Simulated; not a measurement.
# Y2SOF2 (built on the sites of a database entry of YSF): a soft mode frozen in

Aim: this structure of Y2SOF2 (built on the sites of a database entry of YSF) is to be tested for unstable modes, and one is followed downhill.

Program: an electronic-structure code. Level of theory: DFT PBEsol, scalar-relativistic, plane waves, PAW. Results are calculated unless marked as measured.

The structure was built from a prototype and need not be the compound's stable phase.

## (1) Set-up

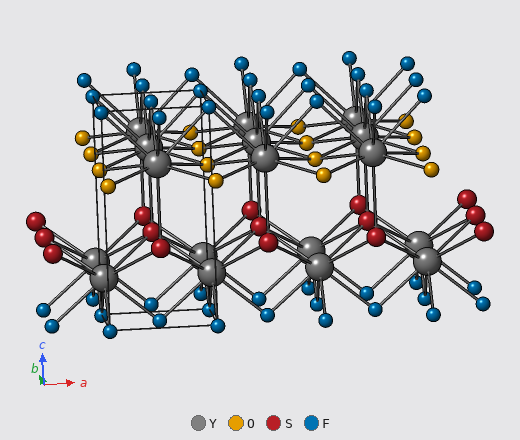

Start, viewed slightly off an axis; yttrium grey, oxygen orange, sulfur red, fluorine blue. 3×2×1 cells are drawn. Some periodic images of atoms are drawn too.

## (2) The dispersion

The cell comes from relaxations at this level that are not shown. The mesh has a single point along some directions, so zone-edge points there are not solved. Linear response on a 2×2×1 q mesh gives force constants as far as a supercell of that size would, and the tensors from the zone-centre run are typed in so that the long-range dipole term is interpolated apart.

Input file input.yaml:

```yaml
crystal:
  lattice:
    - [3.4651963628, 0.0, 0.0]
    - [0.0, 3.4651963628, 0.0]
    - [0.0, 0.0, 7.1008233715]
  atoms:
    - { symbol: "Y", position: [0.0, 0.5, 0.2022743338] }
    - { symbol: "Y", position: [0.5, 0.0, 0.7487887792] }
    - { symbol: O, position: [0.0, 0.5, 0.6950974598] }
    - { symbol: S, position: [0.5, 0.0, 0.3631213668] }
    - { symbol: F, position: [0.0, 0.0, -0.0046409698] }
    - { symbol: F, position: [0.5, 0.5, -0.0046409698] }
kpoints:
  mp_grid: { grid: [8, 8, 4] }
hamiltonian:
  xc: pbesol
scf:
  occupations: { method: fixed }
output:
  eigenvalues: true
phonons:
  method: dfpt
  qmesh: [2, 2, 1]
  temperatures: { t_max: 1000, t_step: 50 }
  qpath:
    path:
      - [[0.0, 0.0, 0.0], [0.0, 0.5, 0.0], [0.5, 0.5, 0.0], [0.0, 0.0, 0.0], [0.0, 0.0, 0.5], [0.0, 0.5, 0.5], [0.5, 0.5, 0.5], [0.0, 0.0, 0.5]]
      - [[0.0, 0.5, 0.0], [0.0, 0.5, 0.5]]
      - [[0.5, 0.5, 0.0], [0.5, 0.5, 0.5]]
    npoints: 10
  non_analytic_term:
    high_frequency_dielectric_tensor: [[5.421, 0.0, 0.0], [0.0, 5.421, 0.0], [0.0, 0.0, 4.3488]]
    born_effective_charges:
      - { species: "Y", tensor: [[3.8837, 0.0, 0.0], [0.0, 3.8837, 0.0], [0.0, 0.0, 3.3588]] }
      - { species: "Y", tensor: [[4.0958, 0.0, 0.0], [0.0, 4.0958, 0.0], [0.0, 0.0, 4.0153]] }
      - { species: O, tensor: [[-3.1732, 0.0, 0.0], [0.0, -3.1732, 0.0], [0.0, 0.0, -1.6871]] }
      - { species: S, tensor: [[-2.2778, 0.0, 0.0], [0.0, -2.2778, 0.0], [0.0, 0.0, -1.4452]] }
      - { species: F, tensor: [[-1.0701, 0.0, 0.0], [0.0, -1.4585, 0.0], [0.0, 0.0, -2.121]] }
      - { species: F, tensor: [[-1.4585, 0.0, 0.0], [0.0, -1.0701, 0.0], [0.0, 0.0, -2.121]] }
    source: "zone-centre run at this cell"
```

The run is started by

```sh
> dft run input.yaml --threads 8 --pin off --max-ram 14336MiB --backend cpu --events-out ev --progress --plain --runs-dir out
```

Numbers of over 12 decimals in the logs are rounded to 6 here.

Log:

```text
Warning: phonons: the dynamical matrix that this run interpolates holds no multipole term above the dipole-dipole one, and a site of this crystal is no centre of inversion, so its interpolated transverse optical and acoustic branches and sound speeds can stay off near Gamma, and the density of states and the thermodynamics with them. What a run solves at a wave vector of phonons.qpoints, Gamma apart, where the deck admits one, is free of this, and under fd what a larger phonons.supercell samples
Engine: dft, aarch64-unknown-linux-gnu
Pseudopotentials: kind: paw
Pseudopotential: Y, paw, valence charge 11, recommended cutoff 420 eV (normal), Y.paw
Pseudopotential: O, paw, valence charge 6, recommended cutoff 420 eV (normal), O.paw
Pseudopotential: S, paw, valence charge 6, recommended cutoff 420 eV (normal), S.paw
Pseudopotential: F, paw, valence charge 7, recommended cutoff 420 eV (normal), F.paw
Functional definition: PBEsol
  exchange = pbesol_x
  correlation = pbesol_c
Crystal: 6 atoms, lattice volume = 85.264 Å³
Basis set: ecut = 420 eV, 1643 PW (Γ), exchange–correlation on 48×48×96 points (8 copies of the dense FFT grid, shifted against one another)
Bands: 30, of which v1, the nominal top of the filled ones, is band 24 counted from 1 (23 counted from 0)
Symmetry: 8 space group operations
k-points: 45 of 256 (time reversal used)
Non-local potential: Y, projectors of the file, l = 0: 3, l = 1: 2, l = 2: 2, l = 3: 1
Non-local potential: O, projectors of the file, l = 0: 2, l = 1: 2, l = 2: 1
Non-local potential: S, projectors of the file, l = 0: 2, l = 1: 2, l = 2: 2
Non-local potential: F, projectors of the file, l = 0: 2, l = 1: 2, l = 2: 1
PAW form: soft (Blöchl's): semilocal exchange-correlation on the pseudo side does not see the compensation charge
PAW frozen core: Y, regenerated for the run's functional, and the local potential with it (the file was generated under x = pbe(κ = 0.804, μ = 0.219515), c = pbe(β = 0.066725))
PAW frozen core: O, regenerated for the run's functional, and the local potential with it (the file was generated under x = pbe(κ = 0.804, μ = 0.219515), c = pbe(β = 0.066725))
PAW frozen core: S, regenerated for the run's functional, and the local potential with it (the file was generated under x = pbe(κ = 0.804, μ = 0.219515), c = pbe(β = 0.066725))
PAW frozen core: F, regenerated for the run's functional, and the local potential with it (the file was generated under x = pbe(κ = 0.804, μ = 0.219515), c = pbe(β = 0.066725))
PAW one-centre angular grid: Y, 590 points (default); XC on 64 Gauss nodes
PAW one-centre angular grid: O, 110 points (default); XC on 64 Gauss nodes
PAW one-centre angular grid: S, 110 points (default); XC on 64 Gauss nodes
PAW one-centre angular grid: F, 110 points (default); XC on 64 Gauss nodes
Initial density: superposition of atomic densities (neutral atoms: chi_scale 0, normalization atom), corrected by the library's trained network
Initial wavefunctions: pseudopotential atomic-orbital guess
Functional: x = pbesol(κ = 0.804, μ = 0.123457), c = pbesol(β = 0.046)
SCF iter   1: F=—  HF=-10648.353211 eV  |F-HF|=—  |Δ(HF+E_count)|=         —  Δρ=1.57e-2  dr2=1.70e-1  ethr=1.77e-3  ⟨swp⟩=5.0  Hψ=5246  notcnv=0  defer=167
preconditioner: auto → none  [insulator: Δε(μ)=1.627 eV  Ē_g=15.981 eV  n_scr=16 (ndim 8)  ℏωp=26.7 eV  f_vac=0.000  ε∞_Penn≈3.8]
SCF iter   2: F=—  HF=-10648.344627 eV  |F-HF|=—  |Δ(HF+E_count)|=   8.58e-3  Δρ=1.32e-2  dr2=1.39e-1  ethr=3.54e-4  ⟨swp⟩=2.2  Hψ=2771  notcnv=0  defer=177
SCF iter   3: F=—  HF=-10648.314136 eV  |F-HF|=—  |Δ(HF+E_count)|=   3.05e-2  Δρ=2.12e-3  dr2=3.00e-3  ethr=2.89e-4  ⟨swp⟩=2.0  Hψ=2010  notcnv=0  defer=174
SCF iter   4: F=—  HF=-10648.314028 eV  |F-HF|=—  |Δ(HF+E_count)|=   1.08e-4  Δρ=9.18e-4  dr2=3.78e-4  ethr=6.24e-6  ⟨swp⟩=2.0  Hψ=2319  notcnv=0  defer=180
SCF iter   5: F=—  HF=-10648.314254 eV  |F-HF|=—  |Δ(HF+E_count)|=   2.26e-4  Δρ=3.42e-4  dr2=8.46e-5  ethr=7.87e-7  ⟨swp⟩=2.7  Hψ=2278  notcnv=0  defer=180
SCF iter   6: F=—  HF=-10648.314267 eV  |F-HF|=—  |Δ(HF+E_count)|=   1.39e-5  Δρ=1.11e-4  dr2=5.59e-6  ethr=1.76e-7  ⟨swp⟩=2.0  Hψ=1826  notcnv=0  defer=65
SCF iter   7: F=—  HF=-10648.314269 eV  |F-HF|=—  |Δ(HF+E_count)|=   1.67e-6  Δρ=3.17e-5  dr2=1.33e-6  ethr=1.16e-8  ⟨swp⟩=2.0  Hψ=2227  notcnv=0  defer=64
SCF iter   8: F=—  HF=-10648.314267 eV  |F-HF|=—  |Δ(HF+E_count)|=   1.76e-6  Δρ=1.07e-5  dr2=3.80e-8  ethr=2.77e-9  ⟨swp⟩=2.0  Hψ=1790  notcnv=0  defer=64
SCF iter   9: F=—  HF=-10648.314267 eV  |F-HF|=—  |Δ(HF+E_count)|=   2.26e-8  Δρ=3.22e-6  dr2=4.60e-9  ethr=7.91e-11  ⟨swp⟩=2.0  Hψ=1906  notcnv=0  defer=64
SCF iter  10: F=—  HF=-10648.314267 eV  |F-HF|=—  |Δ(HF+E_count)|=   1.82e-9  Δρ=3.74e-7  dr2=4.72e-11  ethr=9.59e-12  ⟨swp⟩=2.1  Hψ=1942  notcnv=0  defer=64
SCF iter  11: F=-10648.314267 eV  HF=-10648.314267 eV  |F-HF|=3.64e-12  |Δ(HF+E_count)|=  6.18e-11  Δρ=8.56e-8  dr2=5.15e-12  ethr=1.00e-12  ⟨swp⟩=12.3  Hψ=7345  notcnv=0
SCF 1 converged in 11 iterations: F = -10648.314267 eV  dr2 = 5.15e-12
  greatest PAW one-centre occupation: 0.993 electrons in one spin orbital (limit 2), on the Y atom at site 0 (counted from 0), in its partial waves of l = 0
NSCF: frozen V_eff on 45 k-points
NSCF: frozen V_eff on 75 k-points
DFPT response loops at q = (0, 0, 0) (fractional): preconditioner auto → Resta (q_TF=auto, 2.479 Å⁻¹)  ε∞=5.7 (no band partly filled); β = 1.00, the filter's whole step (`scf.mixing.beta` (0.50) is not read by the response loops at its default; to damp them type it under 1.00, their step now; it binds the ground state too); Broyden in place of MSR1
NSCF: frozen V_eff on 150 k-points
DFPT response loops at q = (0, -0.5, 0) (fractional): mixed as the last ones told, above
NSCF: frozen V_eff on 150 k-points
DFPT response loops at q = (-0.5, -0.5, 0) (fractional): mixed as the last ones told, above
SCF converged after 11 iterations
Free energy (F): -10648.314267 eV
Harris-Foulkes:  -10648.314267 eV  (|F-HF|=3.64e-12)
Internal energy: -10648.314267 eV  (E = F + TS)
E sigma→0 (E₀):  -10648.314267 eV
Fermi energy:    9.481547 eV
--- Per-component energies (eV) ---
  E_band       = -191.150720
  E_kinetic    = 1307.846387
  E_local      = -2894.514927  (includes V_loc(G=0)·N_el)
  E_nonlocal   = 326.216440
  E_hartree    = 1068.418688
  E_xc         = -674.633791
  E_vxc        = -786.667623  (∫ρ·V_xc dr)
  E_paw        = -6670.262122  (= ΣΔE_a)
  E_vpaw       = -280.874790  (= ΣTr[D̂ρ^β])
  E_aug_tail   = 0.006426  (compensation charges beyond the density's cutoff)
  E_ewald      = -3111.871037
  E_core_change = 0.479668  (= ΣΔE_core)
  E_smearing   = -0.000000  (= −TS)
  E_closure    = -0.000000  (closes the sum)
  Σ components = -10648.314267   (vs F -10648.314267, Δ=0.00e0)
--- Band table (eV; the first three rows and the last of 45) ---
  k-point 0: bands = [... 20 lower, 8.5995, 9.3202, 9.3202, 9.4815, 11.3253, 12.9058, 13.5081, 14.6822, ... 2 higher]
  k-point 1: bands = [... 20 lower, 8.6417, 9.2771, 9.2771, 9.2933, 11.4523, 12.7193, 13.5857, 14.6908, ... 2 higher]
  k-point 2: bands = [... 20 lower, 8.6905, 9.1083, 9.2277, 9.2277, 11.6268, 12.4880, 13.6571, 14.6998, ... 2 higher]
  k-point 44: bands = [... 20 lower, 7.8686, 8.3196, 8.3196, 9.0653, 14.4308, 14.4308, 14.6755, 15.2378, ... 2 higher]
--- Phonons (Γ-DFPT): 11 representative perturbations + reference (Σ response iterations 33) ---
  ASR residual: 6.554e-5 → 0.000e0 eV/Å²; symmetrization residual: 3.109e-6 eV/Å²
  ASR residual per site (eV/Å²): 2.76e-5 1.40e-5 3.95e-5 4.57e-5 6.55e-5 6.55e-5
  Γ frequencies (cm⁻¹): -124.43 -124.43 0.00 0.00 0.00 124.39 124.39 204.30 223.04 223.04 254.97 271.68 283.80 283.80 339.38 434.55 434.55 438.99
--- Phonons (arbitrary-q DFPT): 3 irreducible q on the 2×2×1 mesh ---
  q = [0.0000, 0.0000, 0.0000] (star 1, of the zone-centre solve; hermiticity 4.05e-7, symmetrization 1.98e-13): -124.43 -124.43 -0.00 -0.00 0.00 124.39 124.39 204.30 223.04 223.04 254.97 271.68 283.80 283.80 339.38 434.55 434.55 438.99
  q = [0.0000, -0.5000, 0.0000] (star 2, 18 solved perturbations on 75 of 256 k-point pairs; hermiticity 2.57e-7, symmetrization 2.36e-8): -63.43 107.47 147.22 154.66 185.12 222.06 240.39 245.77 250.61 260.22 297.52 305.46 313.72 327.19 365.13 390.95 419.94 429.81
  q = [-0.5000, -0.5000, 0.0000] (star 1, 11 solved perturbations in 705 linear systems a pass and spin channel, the states on 75 of 256 k-point pairs; hermiticity 5.08e-7, symmetrization 1.85e-8): -117.96 -117.96 63.44 112.41 122.79 204.32 204.32 238.23 238.23 248.05 296.22 301.42 320.72 320.72 348.36 348.36 423.73 494.25
  sum rule: each row above includes the acoustic sum rule's correction from the zone centre's row sums; it moved no ω² by more than (0.97 cm⁻¹)²
  mesh force constants: q→R imaginary residual 0.00e0; ASR residual 6.554e-5 → 0.000e0 eV/Å²; symmetrization residual 7.105e-15 eV/Å²
  interpolated dispersion: 94 rows × 18 modes
  density of states and harmonic sums: on the 18×18×9 q-mesh, interpolated from the force constants of a 2×2×1 supercell (with the dipole–dipole term of supplied tensors)
  largest difference from the sums on the solved wave vectors: F 1.90e-1 eV, S 2.80e-4 and C_V 8.96e-5 eV/K
  zero-point energy: 0.274436 eV/cell   skipped modes (ω ≤ 0): 348, of them read as no rigid motion or as one in doubt: 345 (1.205e0 modes/cell left out, lowest -124.43 cm⁻¹)   left out of the sums: 6.70e-2 of the cell's modes: C_V's classical limit lies that fraction below 3 k_B per atom; for a crystal, a wire or a layer, F and S can be off by more, and a phonons.interpolated_qmesh denser along its periods is the remedy for the sampling
```

The job ended after 74 s (8 threads of Arm Neoverse V2, shared host; peak memory 0.92 GiB).

In the SCF lines HF is the Harris–Foulkes energy and dr2 the Hartree energy of the density residual, in eV; the loop may stop once dr2 is under the threshold and the program's other checks hold. Hψ counts applications of the Hamiltonian.

Numbers from this step:

- gap on the k-mesh: 1.844 eV
- volume per atom: 14.21 Å³
- sum-rule residual before enforcement: 6.55e-5 eV/Å²
- point group: 4mm
- highest optical mode at the zone centre (no LO-TO term): 439.0 cm⁻¹
- lowest optical zone-centre mode: -124.4 cm⁻¹
- lowest mode on the q mesh (acoustic modes at Γ apart): -124.4 cm⁻¹
- highest frequency at a solved wavevector (no LO-TO term at Γ): 494.2 cm⁻¹

Frequencies (cm⁻¹) solved at each irreducible wavevector; negative means imaginary. Frequencies by wavevector, by row:

| q in reciprocal lattice units | star | mode 1 | mode 2 | mode 3 | mode 4 | mode 16 | mode 17 | mode 18 |
| --- | --- | --- | --- | --- | --- | --- | --- | --- |
| 0 0 0 | 1 | -124.4 | -124.4 | 0 | 0 | 434.6 | 434.6 | 439 |
| 0 -0.5 0 | 2 | -63.4 | 107.5 | 147.2 | 154.7 | 390.9 | 419.9 | 429.8 |
| -0.5 -0.5 0 | 1 | -118 | -118 | 63.4 | 112.4 | 348.4 | 423.7 | 494.2 |

Symmetry leaves 3 wavevectors to solve. The lowest mode among them, the acoustic zeros apart, lies at Γ and is imaginary, 124.4i cm⁻¹, so the energy falls along it.

## (3) The mode frozen in, largest atomic shift 0 Å

The mode followed lies at q = (-0.5, -0.5, 0) with frequency 118.0i cm⁻¹ and is 2-fold degenerate, one of the unstable modes though not the softest. At small amplitude the distorted cell has space group no. 3 by a symmetry search on the positions. The undistorted cell that holds it gives the zero of energy on the same k mesh.

System of this step: Y2SOF2 (built on the sites of a database entry of YSF). Symmetry: P4mm, No. 99, tetragonal system. Conventional cell: a = 3.465 Å, b = 3.465 Å, c = 7.101 Å, α = 90.00°, β = 90.00°, γ = 90.00°. Y has 4 F at 2.27 Å and 4 S at 2.70 Å nearest. Nearest to Y lie 4 F at 2.46 Å and 4 O at 2.48 Å and 1 S at 2.74 Å. Nearest to O lie 4 Y at 2.48 Å. Nearest to S lie 5 Y at 2.70 to 2.74 Å. Nearest to F lie 4 Y at 2.27 to 2.46 Å. Farther neighbours and most contacts between anions are not listed.

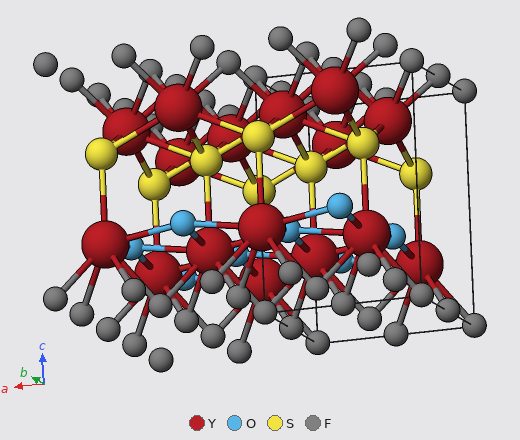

The cell of this step (yttrium red, oxygen blue, sulfur yellow, fluorine grey). Bonds to atoms that aren't drawn are left out. 2×2×1 cells are drawn. Some periodic images of atoms are drawn too.

Input file input.yaml:

```yaml
crystal:
  lattice:
    - [-3.4651963628, -3.4651963628, 0.0]
    - [-3.4651963628, 3.4651963628, 0.0]
    - [0.0, 0.0, -7.1008233715]
  atoms:
    - { symbol: "Y", position: [0.75, 0.25, 0.7977256662] }
    - { symbol: "Y", position: [0.25, 0.75, 0.7977256662] }
    - { symbol: "Y", position: [0.25, 0.25, 0.2512112208] }
    - { symbol: "Y", position: [0.75, 0.75, 0.2512112208] }
    - { symbol: O, position: [0.25, 0.75, 0.3049025402] }
    - { symbol: O, position: [0.75, 0.25, 0.3049025402] }
    - { symbol: S, position: [0.25, 0.25, 0.6368786332] }
    - { symbol: S, position: [0.75, 0.75, 0.6368786332] }
    - { symbol: F, position: [0.5, 0.5, 0.0046409698] }
    - { symbol: F, position: [1.0, 1.0, 0.0046409698] }
    - { symbol: F, position: [0.0, 0.5, 0.0046409698] }
    - { symbol: F, position: [0.5, 0.0, 0.0046409698] }
kpoints:
  mp_grid: { grid: [6, 6, 4] }
hamiltonian:
  xc: pbesol
scf:
  occupations: { method: gaussian, width: 0.02 }
output:
  forces: true
  stress: true
  eigenvalues: true
```

Log:

```text
[...]
Crystal: 12 atoms, lattice volume = 170.527 Å³
Basis set: ecut = 420 eV, 3331 PW (Γ), exchange–correlation on 72×72×96 points (8 copies of the dense FFT grid, shifted against one another)
Bands: 60, of which v1, the nominal top of the filled ones, is band 48 counted from 1 (47 counted from 0)
Symmetry: 16 space group operations
[...]
k-point 0: bands = [... 44 lower, 8.9850, 9.3200, 9.3200, 9.4815, 11.3253, 12.9058, 13.5081, 14.4821, ... 5 higher]
  k-point 1: bands = [... 44 lower, 9.0247, 9.2770, 9.2770, 9.2933, 11.4523, 12.7194, 13.5857, 14.4557, ... 5 higher]
  k-point 2: bands = [... 44 lower, 9.0653, 9.1083, 9.2275, 9.2275, 11.6268, 12.4880, 13.6571, 14.4308, ... 5 higher]
  k-point 29: bands = [... 44 lower, 8.5396, 8.5396, 9.1823, 9.1823, 13.0206, 13.0206, 14.1706, 14.1706, ... 5 higher]
[key lines of the parts left out:]
SCF converged after 8 iterations
Free energy (F): -21296.628587 eV
Fermi energy:    10.405815 eV
P = ⅓ Tr σ = -0.0011 GPa (-0.011 kbar)
```

Run time: 3.1 s. Hardware: 8 threads; peak memory 0.8 GiB.

This step gave:

- pressure: -0.001082 GPa
- gap on the k-mesh: 1.839 eV
- energy from the undistorted cell: 0 meV/atom

At this level the gap is 1.84 eV on the k-mesh of the self-consistent run, which can miss the band edges.

## (4) The mode frozen in, largest atomic shift 0.14 Å

The atoms are moved along the unstable eigenvector, the largest shift by 0.14 Å, with the cell fixed.

Input file input.yaml:

```yaml
crystal:
  lattice:
    - [-3.4651963628, -3.4651963628, 0.0]
    - [-3.4651963628, 3.4651963628, 0.0]
    - [0.0, 0.0, -7.1008233715]
  atoms:
    - { symbol: "Y", position: [0.7497985061, 0.250859781, 0.7977256662] }
    - { symbol: "Y", position: [0.2502014939, 0.749140219, 0.7977256662] }
    - { symbol: "Y", position: [0.2469066678, 0.2368006498, 0.2512112208] }
    - { symbol: "Y", position: [0.7530933322, 0.7631993502, 0.2512112208] }
    - { symbol: O, position: [0.2434814804, 0.7778147378, 0.3049025402] }
    - { symbol: O, position: [0.7565185196, 0.2221852622, 0.3049025402] }
    - { symbol: S, position: [0.2504047516, 0.2517270884, 0.6368786332] }
    - { symbol: S, position: [0.7495952484, 0.7482729116, 0.6368786332] }
    - { symbol: F, position: [0.5, 0.5, 0.0095369159] }
    - { symbol: F, position: [1.0, 1.0, -0.0002549762] }
    - { symbol: F, position: [0.0, 0.5, 0.0076778252] }
    - { symbol: F, position: [0.5, 0.0, 0.0016041145] }
kpoints:
  mp_grid: { grid: [6, 6, 4] }
hamiltonian:
  xc: pbesol
scf:
  occupations: { method: gaussian, width: 0.02 }
output:
  forces: true
  stress: true
  eigenvalues: true
```

Log:

```text
[...]
Crystal: 12 atoms, lattice volume = 170.527 Å³
Basis set: ecut = 420 eV, 3331 PW (Γ), exchange–correlation on 72×72×96 points (8 copies of the dense FFT grid, shifted against one another)
Bands: 60, of which v1, the nominal top of the filled ones, is band 48 counted from 1 (47 counted from 0)
Symmetry: 2 space group operations
[...]
k-points: 60 of 144 (time reversal used)
[...]
k-point 0: bands = [... 44 lower, 8.8884, 9.2940, 9.3140, 9.4066, 11.3773, 12.9555, 13.5335, 14.3468, ... 5 higher]
  k-point 1: bands = [... 44 lower, 8.9199, 9.2180, 9.2524, 9.2814, 11.4931, 12.7824, 13.6034, 14.3675, ... 5 higher]
  k-point 2: bands = [... 44 lower, 8.9446, 9.0317, 9.2047, 9.2491, 11.6468, 12.5734, 13.6636, 14.3817, ... 5 higher]
  k-point 59: bands = [... 44 lower, 8.5325, 8.5342, 9.1180, 9.1240, 13.0052, 13.0078, 14.1697, 14.1774, ... 5 higher]
[key lines of the parts left out:]
SCF converged after 8 iterations
Free energy (F): -21296.654346 eV
Fermi energy:    10.394901 eV
P = ⅓ Tr σ = 0.8243 GPa (8.243 kbar)
```

Run time: 6.5 s. Hardware: 8 threads; peak memory 0.91 GiB; 49 s of CPU time.

This step gave:

- pressure: 0.8243 GPa
- gap on the k-mesh: 1.965 eV
- energy from the undistorted cell: -2.147 meV/atom

The energy, extrapolated to zero smearing, is -2.15 meV/atom against the undistorted cell.

The run ends at a pressure of 0.82 GPa, with forces up to 0.18 eV/Å.

[end of part 1 of 2]

[Logs are printed without paths, hosts, clocks, repeated set-up lines and the standing remarks that a program may print on its own settings, such as how far it seeks lower states.]

[Hosts, paths, dates, database ids (printed as entryN), source tags and the programs' standing remarks are cut or masked in the printed files.]
